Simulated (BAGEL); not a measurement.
# C3H5F (allyl fluoride) at 6 levels

We compute a comparison of 6 runs (HF/STO-3G, HF/3-21G, HF/def2-SVP, HF/6-31+G*, B3LYP/6-31G*, PBE0/def2-SVP) of C3H5F (allyl fluoride). 

The results are computed with BAGEL 1.2.2.

## Step 1: The system as given

C3H5F has 9 atoms, charge 0, and is taken as a singlet. As SMILES, `C=CCF`. The coordinates come from a PBE0-D4/def2-TZVP relaxation. This is one conformer, not always the lowest.

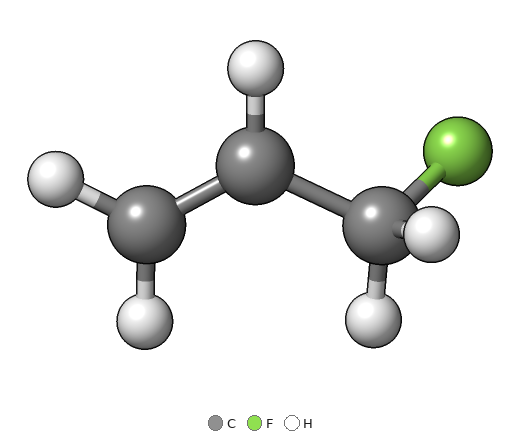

The structure, seen from a chosen angle (carbon grey, fluorine green, hydrogen white).

## Step 2: The energy at HF/STO-3G (run 1)

The input, input.json:

```json
{ "bagel" : [

{
  "title" : "molecule",
  "basis" : "sto-3g",
  "df_basis" : "qzvpp-jkfit",
  "angstrom" : false,
  "geometry" : [
    { "atom" : "C", "xyz" : [ -1.09226170,  2.12121757, -1.14895348 ] },
    { "atom" : "C", "xyz" : [  0.66612846,  0.40704701, -0.66782921 ] },
    { "atom" : "C", "xyz" : [  0.37889009, -1.61155844,  1.26328191 ] },
    { "atom" : "F", "xyz" : [  0.81352710, -3.96502335,  0.19331898 ] },
    { "atom" : "H", "xyz" : [ -0.79840929,  3.60786512, -2.52599691 ] },
    { "atom" : "H", "xyz" : [ -2.89449351,  2.10515490, -0.16837460 ] },
    { "atom" : "H", "xyz" : [  2.45626602,  0.43595982, -1.67524221 ] },
    { "atom" : "H", "xyz" : [  1.75706735, -1.38101185,  2.79150343 ] },
    { "atom" : "H", "xyz" : [ -1.52463104, -1.61061358,  2.06868319 ] }
  ]
},
{ "title" : "hf", "df" : false },
{ "title" : "print", "file" : "orbitals.molden", "orbitals" : true }

]}
```

Started as:

```bash
BAGEL_NUM_THREADS=1 BAGEL input.json > input.out
```

Output:

```text
* using 1 threads per process

  ===============================================================
  ===============================================================

  *** Geometry ***

  { "atom" : "C", "xyz" : [     -1.092262,      2.121218,     -1.148953 ] },
  { "atom" : "C", "xyz" : [      0.666128,      0.407047,     -0.667829 ] },
  { "atom" : "C", "xyz" : [      0.378890,     -1.611558,      1.263282 ] },
  { "atom" : "F", "xyz" : [      0.813527,     -3.965023,      0.193319 ] },
  { "atom" : "H", "xyz" : [     -0.798409,      3.607865,     -2.525997 ] },
  { "atom" : "H", "xyz" : [     -2.894494,      2.105155,     -0.168375 ] },
  { "atom" : "H", "xyz" : [      2.456266,      0.435960,     -1.675242 ] },
  { "atom" : "H", "xyz" : [      1.757067,     -1.381012,      2.791503 ] },
  { "atom" : "H", "xyz" : [     -1.524631,     -1.610614,      2.068683 ] },

  Number of auxiliary basis functions:      392

  Since a DF basis is specified, we compute 2- and 3-index integrals:
    o Being stored without compression. Storage requirement is 0.002 GB

  Number of basis functions:       25
  Number of electrons      :       32

    * METHOD: MOLECULE                             0.14

  *** RHF ***

  === Nuclear Repulsion ===
   114.5806083809

      * DIIS with orbital gradients will be used.

  === RHF iteration (sto-3g) ===
      0       -212.82742764          0.03138511           0.06
      1       -213.08328354          0.00842765           0.06
      2       -213.10077540          0.00332302           0.06
      3       -213.10313570          0.00067991           0.06
      4       -213.10330700          0.00021462           0.06
      5       -213.10332873          0.00006122           0.06
      6       -213.10333047          0.00001280           0.05
      7       -213.10333053          0.00000277           0.05
      8       -213.10333053          0.00000072           0.05
      9       -213.10333053          0.00000030           0.05
     10       -213.10333053          0.00000009           0.03
     11       -213.10333053          0.00000003           0.03
     12       -213.10333053          0.00000001           0.03
    * SCF iteration converged.

    * Permanent dipole moment:
           (    0.065668,    -0.440858,    -0.166639) a.u.

    * METHOD: HF                                   0.71

    * METHOD: PRINT                                0.00

  ===============================================================
```

It took 1.2 s on 1 thread of Intel Xeon 6975P-C (Granite Rapids), shared host; peak memory 0.26 GiB.

## Step 3: The energy at HF/3-21G (run 2)

The input, input.json:

```json
{ "bagel": [

{
  "title": "molecule",
  "basis": "3-21g",
  "df_basis": "qzvpp-jkfit",
  "angstrom": false,
  "geometry": [
    { "atom": "C", "xyz": [ -1.09226170,  2.12121757, -1.14895348 ] },
    { "atom": "C", "xyz": [  0.66612846,  0.40704701, -0.66782921 ] },
    { "atom": "C", "xyz": [  0.37889009, -1.61155844,  1.26328191 ] },
    { "atom": "F", "xyz": [  0.81352710, -3.96502335,  0.19331898 ] },
    { "atom": "H", "xyz": [ -0.79840929,  3.60786512, -2.52599691 ] },
    { "atom": "H", "xyz": [ -2.89449351,  2.10515490, -0.16837460 ] },
    { "atom": "H", "xyz": [  2.45626602,  0.43595982, -1.67524221 ] },
    { "atom": "H", "xyz": [  1.75706735, -1.38101185,  2.79150343 ] },
    { "atom": "H", "xyz": [ -1.52463104, -1.61061358,  2.06868319 ] }
  ]
},
{ "title": "hf", "df": false },
{ "title": "print", "file": "orbitals.molden", "orbitals": true }

]}
```

Started as:

```bash
BAGEL_NUM_THREADS=1 BAGEL input.json > input.out
```

Output:

```text
* using 1 threads per process

  ===============================================================
  ===============================================================

  *** Geometry ***

  { "atom" : "C", "xyz" : [     -1.092262,      2.121218,     -1.148953 ] },
  { "atom" : "C", "xyz" : [      0.666128,      0.407047,     -0.667829 ] },
  { "atom" : "C", "xyz" : [      0.378890,     -1.611558,      1.263282 ] },
  { "atom" : "F", "xyz" : [      0.813527,     -3.965023,      0.193319 ] },
  { "atom" : "H", "xyz" : [     -0.798409,      3.607865,     -2.525997 ] },
  { "atom" : "H", "xyz" : [     -2.894494,      2.105155,     -0.168375 ] },
  { "atom" : "H", "xyz" : [      2.456266,      0.435960,     -1.675242 ] },
  { "atom" : "H", "xyz" : [      1.757067,     -1.381012,      2.791503 ] },
  { "atom" : "H", "xyz" : [     -1.524631,     -1.610614,      2.068683 ] },

  Number of auxiliary basis functions:      392

  Since a DF basis is specified, we compute 2- and 3-index integrals:
    o Being stored without compression. Storage requirement is 0.007 GB

  Number of basis functions:       46
  Number of electrons      :       32

    * METHOD: MOLECULE                             0.15

  *** RHF ***

  === Nuclear Repulsion ===
   114.5806083809

      * DIIS with orbital gradients will be used.

  === RHF iteration (3-21g) ===
      0       -205.60752929          0.05202411           0.07
      1       -214.07987088          0.05547488           0.07
      2       -214.63152857          0.01999616           0.07
      3       -214.72212342          0.00674576           0.07
      4       -214.73369335          0.00105721           0.07
      5       -214.73431394          0.00030060           0.07
      6       -214.73436024          0.00011757           0.06
      7       -214.73436490          0.00005052           0.06
      8       -214.73436594          0.00000938           0.05
      9       -214.73436598          0.00000254           0.04
     10       -214.73436598          0.00000078           0.06
     11       -214.73436598          0.00000022           0.06
     12       -214.73436598          0.00000007           0.06
     13       -214.73436598          0.00000003           0.05
     14       -214.73436598          0.00000001           0.05
     15       -214.73436598          0.00000000           0.05
    * SCF iteration converged.

    * Permanent dipole moment:
           (    0.131598,    -0.841655,    -0.298978) a.u.

    * METHOD: HF                                   1.04

    * METHOD: PRINT                                0.00

  ===============================================================
```

Wall time 1.6 s (1 thread of Intel Xeon 6975P-C (Granite Rapids), shared host); peak memory 0.26 GiB.

Runs 3 to 5 aren't shown in full; the table further down has their settings and results.

## Step 4: Energy and gradient at PBE0/def2-SVP (density fitting with qzvpp-jkfit) (run 6)

The input, calc.json:

```json
{ "bagel" : [

{
  "title" : "molecule",
  "basis" : "svp",
  "df_basis" : "qzvpp-jkfit",
  "geometry" : [
    { "atom" : "C", "xyz" : [    -1.09226170,     2.12121757,    -1.14895348 ] },
    { "atom" : "C", "xyz" : [     0.66612846,     0.40704701,    -0.66782921 ] },
    { "atom" : "C", "xyz" : [     0.37889009,    -1.61155844,     1.26328191 ] },
    { "atom" : "F", "xyz" : [     0.81352710,    -3.96502335,     0.19331898 ] },
    { "atom" : "H", "xyz" : [    -0.79840929,     3.60786512,    -2.52599691 ] },
    { "atom" : "H", "xyz" : [    -2.89449351,     2.10515490,    -0.16837460 ] },
    { "atom" : "H", "xyz" : [     2.45626602,     0.43595982,    -1.67524221 ] },
    { "atom" : "H", "xyz" : [     1.75706735,    -1.38101185,     2.79150343 ] },
    { "atom" : "H", "xyz" : [    -1.52463104,    -1.61061358,     2.06868319 ] }
  ]
},

{
  "title" : "force",
  "method" : [
    { "title" : "ks", "xc_func" : "pbe0" }
  ]
}

]}
```

Started as:

```bash
BAGEL_NUM_THREADS=1 BAGEL calc.json > calc.out
```

Output:

```text
* using 1 threads per process

  ===============================================================
  ===============================================================

  *** Geometry ***

  { "atom" : "C", "xyz" : [     -1.092262,      2.121218,     -1.148953 ] },
  { "atom" : "C", "xyz" : [      0.666128,      0.407047,     -0.667829 ] },
  { "atom" : "C", "xyz" : [      0.378890,     -1.611558,      1.263282 ] },
  { "atom" : "F", "xyz" : [      0.813527,     -3.965023,      0.193319 ] },
  { "atom" : "H", "xyz" : [     -0.798409,      3.607865,     -2.525997 ] },
  { "atom" : "H", "xyz" : [     -2.894494,      2.105155,     -0.168375 ] },
  { "atom" : "H", "xyz" : [      2.456266,      0.435960,     -1.675242 ] },
  { "atom" : "H", "xyz" : [      1.757067,     -1.381012,      2.791503 ] },
  { "atom" : "H", "xyz" : [     -1.524631,     -1.610614,      2.068683 ] },

  Number of auxiliary basis functions:      392

  Since a DF basis is specified, we compute 2- and 3-index integrals:
    o Being stored without compression. Storage requirement is 0.021 GB

  Number of basis functions:       81
  Number of electrons      :       32

    * METHOD: MOLECULE                             0.20

  The gradients will be computed analytically.

  *** Kohn-Sham DFT ***

    * Removing 16186 points whose weight is below 1.00e-10
    * Grid points: 117968

  === Nuclear Repulsion ===
   114.5806083809

       - DIIS with orbital gradients will be used.

  === KS iteration (pbe0 / svp) ===
      0       -185.98521689          0.13616019           0.42
      1       -137.13762318          0.18335121           0.44
      2       -155.94261938          0.20253504           0.29
      3       -201.69981959          0.11320722           0.29
      4       -212.94549033          0.07840787           0.30
      5       -216.16110459          0.03499722           0.31
      6       -216.55002593          0.01980480           0.29
      7       -216.69843145          0.00796096           0.43
      8       -216.71697030          0.00544996           0.46
      9       -216.72872461          0.00111868           0.44
     10       -216.72913097          0.00034834           0.40
     11       -216.72917403          0.00008857           0.28
     12       -216.72917666          0.00003202           0.28
     13       -216.72917698          0.00001737           0.28
     14       -216.72917711          0.00000532           0.28
     15       -216.72917712          0.00000083           0.29
     16       -216.72917712          0.00000048           0.28
     17       -216.72917712          0.00000015           0.28
     18       -216.72917712          0.00000006           0.28
     19       -216.72917712          0.00000002           0.29
     20       -216.72917712          0.00000001           0.28
     21       -216.72917712          0.00000000           0.28
    * SCF iteration converged.

    * Permanent dipole moment:
           (    0.097924,    -0.662569,    -0.245830) a.u.

  * Nuclear energy gradient

    o Atom   0
        x          0.0021264514
        y         -0.0030113588
        z          0.0010751865
    o Atom   1
        x         -0.0009675270
        y          0.0049497987
        z         -0.0045578473
    o Atom   2
        x         -0.0028548114
        y          0.0107818494
        z          0.0085459300
    o Atom   3
        x          0.0004731429
        y         -0.0047917191
        z         -0.0019483976
    o Atom   4
        x         -0.0008130467
        y         -0.0049526124
        z          0.0047101971
    o Atom   5
        x          0.0058828882
        y         -0.0001945333
        z         -0.0031081055
    o Atom   6
        x         -0.0057084468
        y          0.0001414130
        z          0.0031371851
    o Atom   7
        x         -0.0034469937
        y         -0.0018561719
        z         -0.0047866529
    o Atom   8
        x          0.0053047336
        y         -0.0010627447
        z         -0.0030747272
  * Gradient computed with                              3.66

    * METHOD: FORCE                               11.56

  ===============================================================
```

Wall time 12 s (1 thread of Intel Xeon 6975P-C (Granite Rapids), shared host); peak memory 1 GiB.

## Step 5: Overview of the runs

| run | level | integral approximation | task | energy (Eh) | dipole moment (D) | HOMO energy (eV) | LUMO energy (eV) | wall time |
| --- | --- | --- | --- | --- | --- | --- | --- | --- |
| 1 | HF/STO-3G | none | energy | -213.103331 | 1.21 | -8.88 | 8.21 | 1.2 s |
| 2 | HF/3-21G | none | energy | -214.734366 | 2.29 | -10.52 | 4.43 | 1.6 s |
| 3 | HF/def2-SVP | none | energy | -215.755176 | 2.17 | -10.55 | 4.10 | 5.4 s |
| 4 | HF/6-31+G* (spherical functions) | none | energy | -215.926687 | 2.24 | -10.54 | 2.20 | 7.8 s |
| 5 | B3LYP/6-31G* (density fitting with qzvpp-jkfit, spherical functions) | qzvpp-jkfit | gradient | -217.126613 | 1.71 | – | – | 11 s |
| 6 | PBE0/def2-SVP (density fitting with qzvpp-jkfit) | qzvpp-jkfit | gradient | -216.729177 | 1.81 | – | – | 12 s |

## Step 6: Summary of results

```
                       quantity          value
            run 6: total energy  -216.72918 Eh
           run 6: dipole moment         1.81 D
run 6: largest force on an atom     0.723 eV/Å
```

In words: The dipole moment (its size) runs from 1.21 D (HF/STO-3G) to 2.29 D (HF/3-21G). Over runs 1, 2, 3, 4 the HOMO–LUMO gap runs from 12.74 eV (HF/6-31+G*) to 17.10 eV (HF/STO-3G). Totals of different functionals can't be ranked against each other. In run 1 the basis is minimal, so the values are rough. All runs together took 40 s, the longest 12 s.
